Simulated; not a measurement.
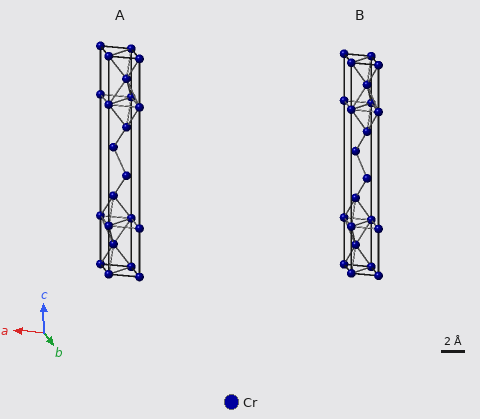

Two geometries of a crystal of Cr (built on the samarium (9R)_166 type) (coarse preliminary run), drawn at one scale. One is the start of a relaxation, the other its converged end. Style: ball-and-stick. Shown: the conventional cell (3 times the calculation's cell), from a free direction. Lengths and directions refer to the drawn axes.

These are results of an electronic-structure code, DFT PBEsol, scalar-relativistic, plane waves, PAW, not measurements. Settings: plane-wave cutoff 420 eV; k-point mesh 9 × 9 × 9; occupations gaussian; smearing width 0.1 eV; collinear spin; cell and atoms relaxed; force threshold 0.04 eV/Å; at most 70 steps.

**Which one is relaxed?**

Structure B is the relaxed one. Case: samarium (9R) type (R-3m, No. 166). Over 5 accepted moves (6 points after the start) the energy falls by 623 meV per atom. The largest force component goes from 0.14 to 0.0018 eV/Å. Pressure: −38.22 GPa at the start and 0.18 GPa at the end. At 1 point the geometry stayed and the basis and grid were re-selected for the new cell (energy shift of 1.3 meV per atom at most each time). No atom moves by more than 0.005 Å relative to the cell. The drawn cell changes as follows: a = b 2.793 → 2.466 Å (−11.7 %), c 20.249 → 19.555 Å (−3.4 %); the volume changes by −24.7 %. Near-neighbour distances that change, for instance: Cr–Cr 2.793 → 2.466 Å, Cr–Cr 2.768 → 2.595 Å. The space group stays R-3m (No. 166). The program noted that the starting moments weren't kept. The run may lie on a higher electronic state than the lowest, so the end point isn't shown to be the ground-state structure. The run took roughly 70 core-seconds on a shared host.
